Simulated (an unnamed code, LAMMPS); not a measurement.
# A ladder of settings on liquid Al2O3 at 2400 K (105 atoms), part 3 of 4

One fixed geometry of liquid Al2O3 at 2400 K (105 atoms) is solved on a ladder of settings. A setting counts as converged where the r.m.s. difference of forces stays under 1 % of the r.m.s. force.

unnamed code; Kohn-Sham DFT, PBE, PAW (set soft_2), plane waves.

The cell: 42 Al and 63 O. The network of bonds at the start is that of the classical potential that made the cell. Sampling is at Γ alone, for a cell whose shortest periodic width is 11 Å.

So far. Step 7 (Cutoff 600 eV): Forces differ from the reference by 0.76 meV/Å r.m.s., 0.028 % of their size, well within a tolerance of 1 %; the energy by -3.4 meV/atom. Step 8 (Support functions medium): Forces differ from the reference by 1.0 meV/Å r.m.s., 0.038 % of their size, well within a tolerance of 1 %; the energy by -4.4 meV/atom. It took 2.3 min and 14 cycles; the reference's time can't be set against it, since the two runs asked for unlike analyses.

## Step 9: Functional HSE06

HSE06 mixes in a quarter of exact exchange at short range, which counters self-interaction, at a higher cost.

This step: Kohn-Sham DFT, HSE06, PAW (set soft_2), plane waves (unnamed code).

The input, input.yaml:

```yaml
crystal:
  lattice:
    - [10.6756, 0.0, 0.0]
    - [0.0, 10.6756, 0.0]
    - [0.0, 0.0, 10.6756]
  atoms:
    [... the 105 atom lines of step 3 ...]
kpoints:
  mp_grid: { grid: [1, 1, 1] }
hamiltonian:
  xc: hse06
scf:
  occupations: { method: fermi_dirac, width: 0.207 }
output:
  forces: true
  stress: true
  populations: true
  dos:
    method: { smearing: { sigma: 0.1 } }
    de: 0.1
    projected: { site_lists: { Al: [Al], O: [O] } }
  eigenvalues: true
```

Run with:

```
dft run input.yaml --threads 4 --pin off --max-ram 8192MiB --backend cpu --events-out ev --progress --plain --runs-dir out
```

Numbers of over 12 decimals in the logs are rounded to 6 here.

The program printed:

```text
Warning: output.stress: scf.convergence.dr2_threshold = 1e-7 eV (the SCF's general default) is looser than the 1.6e-9 eV advised for a printed stress (1e-10 eV for each atom of the cell: 105, of which 16 are counted). What an SCF threshold leaves in a stress goes as its square root, and in the free energy as the threshold itself, and one threshold admits the most on a small cell: [...]
Warning: output.stress: scf.exx.energy_threshold = 1e-6 eV is looser than the 1.6e-7 eV advised for a stress under a hybrid functional (1e-8 eV for each atom of the cell: 105, of which 16 are counted). Every SCF of the exchange loop can meet its threshold on dr2 while the loop round them stops early: [...]
[...]
exact exchange: scf.exx.singularity resolves to wigner_seitz, which cuts the screened interaction at the faces of the exchange supercell's Wigner-Seitz cell, so that each pair interacts once, at the shortest of its separations (the periodic images that this leaves out come, [...]
[...]
Crystal: 105 atoms, lattice volume = 1216.681 Å³
Basis set: ecut = 420 eV, 23847 PW (Γ), exchange–correlation on 144×144×144 points (8 copies of the dense FFT grid, shifted against one another)
Bands: 372, of which v1, the nominal top of the filled ones, is band 252 counted from 1 (251 counted from 0)
Symmetry: 1 space group operations
[...]
k-points: 1
[...]
SCF iter   1: F=—  HF=-58415.187940 eV  |F-HF|=—  |Δ(HF+E_count)|=         —  Δρ=3.59e-3  dr2=1.78e-1  ethr=1.77e-3  ⟨swp⟩=15.0  Hψ=2188  notcnv=0
[...]
SCF iter   5: F=—  HF=-58415.199808 eV  |F-HF|=—  |Δ(HF+E_count)|=   1.10e-3  Δρ=2.55e-4  dr2=6.59e-4  ethr=1.23e-7  ⟨swp⟩=4.0  Hψ=1285  notcnv=0
SCF iter   6: F=-58415.199987 eV  HF=-58415.199954 eV  |F-HF|=3.34e-5  |Δ(HF+E_count)|=   1.46e-4  Δρ=1.13e-4  dr2=9.76e-5  ethr=1.23e-7  ⟨swp⟩=4.0  Hψ=650  notcnv=0
SCF 1 stopped early in 6 iterations: F = -58415.199987 eV  dr2 = 9.76e-5
[...]
Exchange kernel: α = 0.2500, screened, ω = 0.2079 Å⁻¹, Wigner–Seitz truncation, v(0) = 935.7393 eV·Å³, q-mesh 1×1×1, nearest image of the exchange supercell L = 10.68 Å, pair-density grid 54×54×54, without the augmentation charges, whose exchange is taken in its separable form (sized by the pseudopotential files, [...]
Frozen-core exchange: fock
SCF iter   1: F=—  HF=-58423.604368 eV  |F-HF|=—  |Δ(HF+E_count)|=         —  Δρ=7.46e-3  dr2=7.56e-1  ethr=1.94e-7  ⟨swp⟩=20.0  Hψ=2370  notcnv=0
[...]
SCF iter   6: F=—  HF=-58423.545395 eV  |F-HF|=—  |Δ(HF+E_count)|=   1.40e-3  Δρ=3.58e-4  dr2=1.81e-3  ethr=1.94e-7  ⟨swp⟩=5.0  Hψ=905  notcnv=0
SCF iter   7: F=-58423.544943 eV  HF=-58423.544988 eV  |F-HF|=4.51e-5  |Δ(HF+E_count)|=   4.07e-4  Δρ=6.76e-5  dr2=5.90e-5  ethr=1.94e-7  ⟨swp⟩=4.0  Hψ=667  notcnv=0
SCF 2 stopped early in 7 iterations: F = -58423.544943 eV  dr2 = 5.90e-5
  Residual-converged pass: ⟨swp⟩=4.0  Hψ=1070  notcnv=0  max |occ|·‖R‖ = 5.0e-6 eV (tolerance 6.7e-6 eV)  dr2=5.52e-5  dr2_onsite=3.75e-6  max |Δocc| = 9.9e-11
[...]
hybrid outer 1: dexx = +2.247e-1 eV, tail = 3.22e-4 eV
[...]
Frozen-core exchange: fock
SCF iter   1: F=—  HF=-58423.543055 eV  |F-HF|=—  |Δ(HF+E_count)|=         —  Δρ=4.78e-5  dr2=2.45e-5  ethr=3.19e-7  ⟨swp⟩=18.0  Hψ=1172  notcnv=0
[...]
SCF iter   5: F=—  HF=-58423.543059 eV  |F-HF|=—  |Δ(HF+E_count)|=   1.28e-7  Δρ=2.70e-6  dr2=7.63e-8  ethr=9.09e-12  ⟨swp⟩=7.0  Hψ=1110  notcnv=0  defer=15
SCF iter   6: F=-58423.543059 eV  HF=-58423.543059 eV  |F-HF|=9.57e-9  |Δ(HF+E_count)|=   1.22e-8  Δρ=9.72e-7  dr2=1.07e-8  ethr=9.09e-12  ⟨swp⟩=7.0  Hψ=771  notcnv=0  defer=4
SCF 3 converged in 6 iterations: F = -58423.543059 eV  dr2 = 1.07e-8
[...]
hybrid outer 2: dexx = +5.728e-6 eV, tail = 5.73e-8 eV, Δε = 3.96e-3 eV (about 5.71e-5 eV left of the loop's levels), ΔF = 6.56e-3 eV/Å (tail 3.59e-4)
hybrid SCF converged: 2 outer / 13 inner (+6 warm-up), last move |dexx| = 5.73e-6 eV, tail = 5.73e-8 eV
[...]
Free energy (F): -58423.543059 eV
Frozen-core exchange: fock
[...]
Internal energy: -58423.533695 eV  (E = F + TS)
E sigma→0 (E₀):  -58423.538377 eV
Entropy (-TS):   -0.009365 eV (-0.089 meV/atom)
Fermi energy:    6.060361 eV
[...]
Σ components = -58423.543059   (vs F -58423.543059, Δ=7.28e-12)
--- Forces (eV/Å), atoms counted from 1 ---
  atom   1  Al    -0.25634523    -0.56653757     0.28967757
  atom   2  Al    -2.73432185     1.84300410     7.08338670
  atom   3  Al     8.44638542     4.24105829     1.75811831
  atom   4  Al     7.01717014     4.36896978    -4.02650592
[...]
atom 105  O     -0.01781597    -0.95419086     0.29334821
  max |Σ_I F_I| component: 1.96e-4 eV/Å
--- Stress (GPa, compression-positive) ---
       -0.081546      -1.140850       2.603776
       -1.140845       2.710057      -0.222810
        2.603766      -0.222823      -2.139432
  P = ⅓ Tr σ = 0.1630 GPa (1.630 kbar)
--- Band table (eV) ---
[...]
--- Löwdin populations: 105 sites ---
  site symbol       q [e]
     0     Al      1.6183
     1     Al      1.4537
     2     Al      1.5839
[...]
104      O      6.8207
  spilling = 0.009250 (of n_electrons = 504.000000)
```

Run time: 4.5 min. Hardware: 4 threads of Arm Neoverse V2, shared host; peak memory 4 GiB.

The program notes that the exchange threshold is loose for the stress and the SCF threshold is loose for the stress.

Forces differ from the reference by 162 meV/Å r.m.s., 5.9 % of their size; the pressure by -5.6 GPa and the gap by +1.3 eV. It took 4.5 min and 19 cycles; the reference's time can't be set against it, since the two runs asked for unlike analyses.

Numbers from this run:

* free energy: -58423.5431 eV
* free energy per atom: -556.4147 eV/atom
* SCF cycles: 19
* pressure: 0.163 GPa
* r.m.s. force component: 2.737 eV/Å
* longest force: 12.75 eV/Å
* Fermi energy: 6.06 eV
* gap (highest filled to lowest empty level): 2.785 eV
* spilling of the projection: 0.00925

Length of the force by element and coordination:

```csv
element,coordination,atoms,mean length of the force (eV/Å),spread,least,most
Al,all,42,4.59,2.29,0.686,9.61
Al,3,1,7.81,0,7.81,7.81
Al,4,25,4.53,2.12,0.686,9.61
Al,5,15,4.50,2.54,1.48,9.52
Al,6,1,4.08,0,4.08,4.08
O,all,63,3.76,2.41,0.392,12.7
O,2,13,3.63,3.07,0.782,12.2
O,3,42,3.82,2.00,0.896,12.7
O,4,8,3.65,3.06,0.392,10.3
```

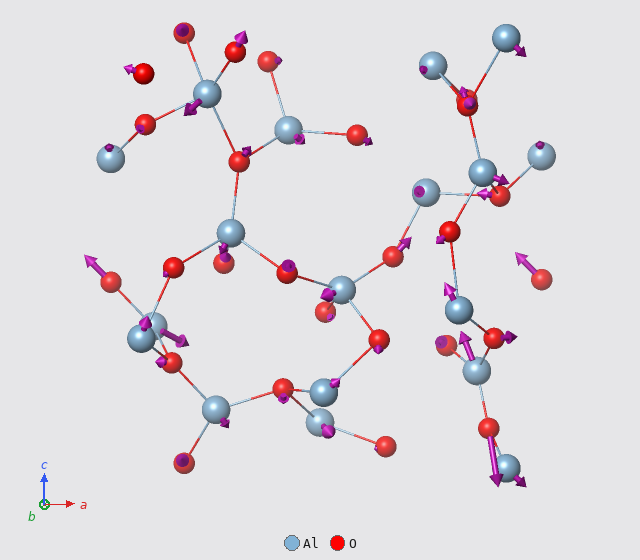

Forces as arrows; the longest in the cell is 12.7 eV/Å. Drawn is a slice 4 Å thick, seen along the normal of the ac plane. Bonds to atoms that aren't drawn are left out.

Löwdin charges by element and coordination (they lack the spilled electrons, 0.044 e an atom on average):

```csv
element,coordination,atoms,mean charge (e),spread,least,most
Al,all,42,1.40,0.0409,1.33,1.55
Al,3,1,1.55,0,1.55,1.55
Al,4,25,1.40,0.027,1.34,1.45
Al,5,15,1.39,0.042,1.33,1.48
Al,6,1,1.35,0,1.35,1.35
O,all,63,-0.860,0.0293,-0.924,-0.770
O,2,13,-0.881,0.0304,-0.924,-0.837
O,3,42,-0.860,0.0235,-0.904,-0.770
O,4,8,-0.830,0.0274,-0.881,-0.789
```

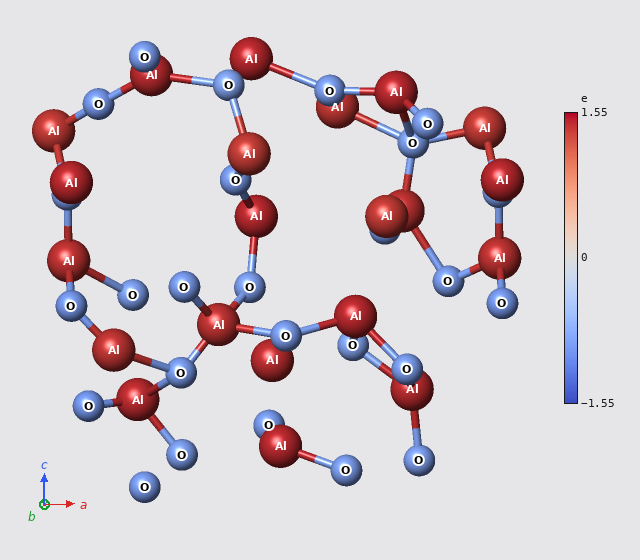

Atoms coloured by Löwdin charge. Drawn is a slice 4 Å thick, seen along the normal of the ac plane. Bonds to atoms that aren't drawn are left out.

Density of states as counts of states in windows of 1 eV (from the Fermi level), total and the larger projections:

```csv
from (eV),to (eV),total,O p,Al p,Al s
-10,-9,23.2,17.6,2.0,3.0
-9,-8,36.3,28.3,3.6,3.4
-8,-7,48.1,38.8,5.8,2.2
-7,-6,55.5,47.0,5.7,1.3
-6,-5,58.7,52.2,4.2,0.8
-5,-4,58.2,53.2,3.0,0.5
-4,-3,49.2,46.0,1.8,0.3
-3,-2,36.8,34.8,1.0,0.2
-2,-1,5.8,5.4,0.2,0.0
-1,1,0.0,0.0,0.0,0.0
1,2,2.0,0.1,0.2,1.1
2,3,3.9,0.8,1.4,1.1
3,4,8.9,1.7,3.3,2.2
4,5,18.6,3.2,8.0,4.0
```

Between -25 and -10 eV lie 132 more states.

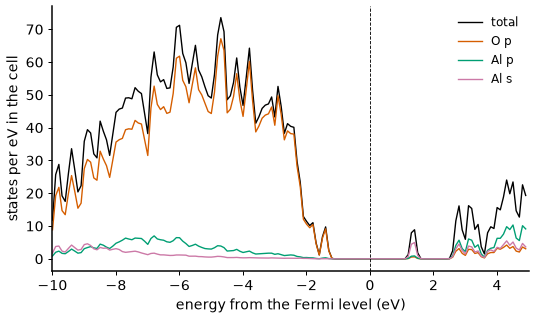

Total and projected density of states, with the broadening of the input.

The levels nearest the highest filled one (over half full), pooled over k-points and spins:

```csv
level less the highest filled one (eV),occupation
-0.892,2
-0.799,2
-0.74,2
-0.552,2
-0.367,2
0,2.00
2.78,0.003
4.16,0
4.27,0
4.53,0
4.61,0
4.82,0
```

## Step 10: A run with a doubtful setting

The input is spoilt on purpose; the run shows how that looks.

This step: Kohn-Sham DFT, PBE, PAW (set soft_2), plane waves (unnamed code).

input.yaml, the sections that differ from step 9:

```yaml
hamiltonian:
  xc: pbe
scf:
  occupations: { method: fermi_dirac, width: 0.207 }
  mixing: { algorithm: broyden, beta: 1.0, ndim: 1, preconditioner: none }
  max_iter: 80
output:
  forces: true
# crystal, kpoints: as in step 9
```

The program printed:

```text
band count auto-derived: 372 (N_el = 504.0; filled up to band 252; 357 by the electrons, moments and atoms)
Engine: dft, aarch64-unknown-linux-gnu
Pseudopotentials: kind: paw
Pseudopotential: Al, paw, valence charge 3, recommended cutoff 420 eV (normal), Al.paw
Pseudopotential: O, paw, valence charge 6, recommended cutoff 420 eV (normal), O.paw
[... 5 lines on functional and potentials left out ...]
Crystal: 105 atoms, lattice volume = 1216.681 Å³
Basis set: ecut = 420 eV, 23847 PW (Γ), exchange–correlation on 144×144×144 points (8 copies of the dense FFT grid, shifted against one another)
Bands: 372, of which v1, the nominal top of the filled ones, is band 252 counted from 1 (251 counted from 0)
Symmetry: 1 space group operations
Space group: P1 (ITA 1), of the structure as read, at distance tolerance 1.1e-4 Å
k-points: 1
[... 5 lines on functional and potentials left out ...]
Initial density: superposition of atomic densities (neutral atoms: chi_scale 0, normalization atom), corrected by the library's trained network
Initial wavefunctions: pseudopotential atomic-orbital guess
Functional: x = pbe(κ = 0.804, μ = 0.219515), c = pbe(β = 0.066725)
SCF iter   1: F=—  HF=-58415.277038 eV  |F-HF|=—  |Δ(HF+E_count)|=         —  Δρ=3.46e-3  dr2=1.69e-1  ethr=1.77e-3  ⟨swp⟩=5.0  Hψ=1584  notcnv=0  defer=51
SCF iter   2: F=—  HF=-58415.449633 eV  |F-HF|=—  |Δ(HF+E_count)|=   1.73e-1  Δρ=6.67e-3  dr2=7.23e-1  ethr=3.36e-5  ⟨swp⟩=2.0  Hψ=680  notcnv=0  defer=51  κ⁻¹=1.0e0(r=1)
SCF iter   3: F=—  HF=-58415.273165 eV  |F-HF|=—  |Δ(HF+E_count)|=   1.76e-1  Δρ=1.88e-3  dr2=4.34e-2  ethr=3.36e-5  ⟨swp⟩=2.0  Hψ=555  notcnv=0  defer=51  κ⁻¹=1.0e0(r=1)
SCF iter   4: F=—  HF=-58415.309424 eV  |F-HF|=—  |Δ(HF+E_count)|=   3.63e-2  Δρ=4.28e-3  dr2=2.74e-1  ethr=8.62e-6  ⟨swp⟩=3.0  Hψ=632  notcnv=0  defer=51  κ⁻¹=1.0e0(r=1)
SCF iter   5: F=—  HF=-58415.281757 eV  |F-HF|=—  |Δ(HF+E_count)|=   2.77e-2  Δρ=2.53e-3  dr2=7.75e-2  ethr=8.62e-6  ⟨swp⟩=3.0  Hψ=746  notcnv=0  defer=51  κ⁻¹=1.0e0(r=1)
SCF iter   6: F=—  HF=-58415.347941 eV  |F-HF|=—  |Δ(HF+E_count)|=   6.62e-2  Δρ=5.49e-3  dr2=3.72e-1  ethr=8.62e-6  ⟨swp⟩=3.0  Hψ=683  notcnv=0  defer=51  κ⁻¹=1.0e0(r=1)
SCF iter   7: F=—  HF=-58415.361686 eV  |F-HF|=—  |Δ(HF+E_count)|=   1.37e-2  Δρ=6.71e-3  dr2=7.25e-1  ethr=8.62e-6  ⟨swp⟩=4.0  Hψ=745  notcnv=0  defer=51  κ⁻¹=1.0e0(r=1)
SCF iter   8: F=—  HF=-58415.616315 eV  |F-HF|=—  |Δ(HF+E_count)|=   2.55e-1  Δρ=1.11e-2  dr2=1.58e0  ethr=8.62e-6  ⟨swp⟩=4.0  Hψ=892  notcnv=0  defer=52  κ⁻¹=1.0e0(r=1)
SCF iter   9: F=—  HF=-58415.848492 eV  |F-HF|=—  |Δ(HF+E_count)|=   2.32e-1  Δρ=1.38e-2  dr2=2.54e0  ethr=8.62e-6  ⟨swp⟩=3.0  Hψ=938  notcnv=0  defer=57  κ⁻¹=1.0e0(r=1)
[...]
SCF iter  14: F=—  HF=-58629.952390 eV  |F-HF|=—  |Δ(HF+E_count)|=    1.81e2  Δρ=2.07e-1  dr2=1.42e3  ethr=8.62e-6  ⟨swp⟩=9.0  Hψ=2353  notcnv=0  defer=38  κ⁻¹=1.0e0(r=1)
SCF iter  15: F=—  HF=-58983.661223 eV  |F-HF|=—  |Δ(HF+E_count)|=    3.54e2  Δρ=3.28e-1  dr2=6.30e3  ethr=8.62e-6  ⟨swp⟩=19.0  Hψ=4405  notcnv=0  defer=35  κ⁻¹=1.0e0(r=1)
SCF iter  16: F=—  HF=-62448.886157 eV  |F-HF|=—  |Δ(HF+E_count)|=    3.47e3  Δρ=6.43e-1  dr2=3.26e4  ethr=8.62e-6  ⟨swp⟩=46.0  Hψ=15394  notcnv=2  defer=57  κ⁻¹=1.0e0(r=1)
SCF iter  17: F=—  HF=-81931.727086 eV  |F-HF|=—  |Δ(HF+E_count)|=    1.95e4  Δρ=1.21e0  dr2=1.79e5  ethr=8.62e-6  ⟨swp⟩=46.0  Hψ=21195  notcnv=128  defer=92  κ⁻¹=1.0e0(r=1)
```

It took 63 s on 4 threads; peak memory 1.4 GiB.

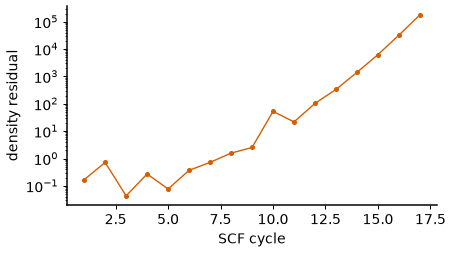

Residual by cycle in this run.

The run was cut off at its time limit.

After 17 cycles the residual stands at 1.8e5.

The change made on purpose: scf.mixing.algorithm = "broyden", scf.mixing.beta = 1.0, scf.mixing.ndim = 1 and scf.mixing.preconditioner = "none".

## Step 11: What each setting buys

Differences are against the plane-wave reference (Kohn-Sham DFT, PBE, PAW (set soft_2), plane waves), whose r.m.s. force component is 2.74 eV/Å. Energies are set beside the reference only for runs with its functional, potentials and electron count. The program adds a Pulay correction for the finite basis to its stress, so pressure follows the cutoff otherwise than in a code without one. Times are for 4 threads of Arm Neoverse V2, shared host. The reference's time includes ELF and grids, which some other runs skip.

```csv
run,"Δ force, r.m.s. (meV/Å)",share of r.m.s. force (%),Δ energy (meV/atom),Δ pressure (GPa),Δ gap (eV),cycles,time,host memory (GiB)
reference,-,-,-,-,-,10,19 s,1.5
support functions low,1.03,0.0378,-4.39,7.0e-4,-2.0e-4,13,2.2 min,2.8
functional LDA,169,6.17,-,-8.22,-0.0516,11,17 s,1.4
functional BLYP,64.6,2.36,-,2.07,0.0667,11,18 s,1.5
cutoff 600 eV,0.762,0.0279,-3.42,3.0e-4,5.0e-4,10,26 s,2.4
support functions medium,1.05,0.0382,-4.40,0.001,0,14,2.3 min,2.8
functional HSE06,162,5.92,-,-5.56,1.32,19,4.5 min,4.0
```

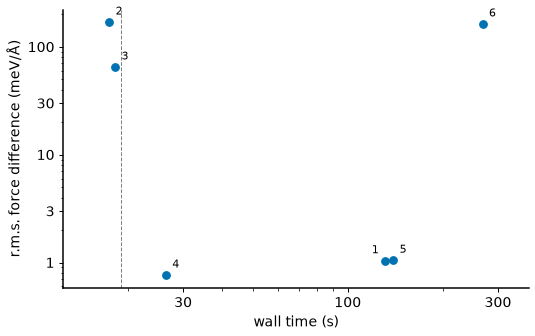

Force difference from the reference against wall time; the dashed line marks the reference's time. Points: 1 support functions low; 2 functional LDA; 3 functional BLYP; 4 cutoff 600 eV; 5 support functions medium; 6 functional HSE06.

(Continued in part 4 of 4.)

[Logs are printed without paths, hosts, clocks, repeated set-up lines and the standing remarks that a program may print on its own settings, such as how far it seeks lower states.]

[Hosts, paths, dates, database ids (printed as entryN), source tags and the programs' standing remarks are cut or masked in the printed files.]
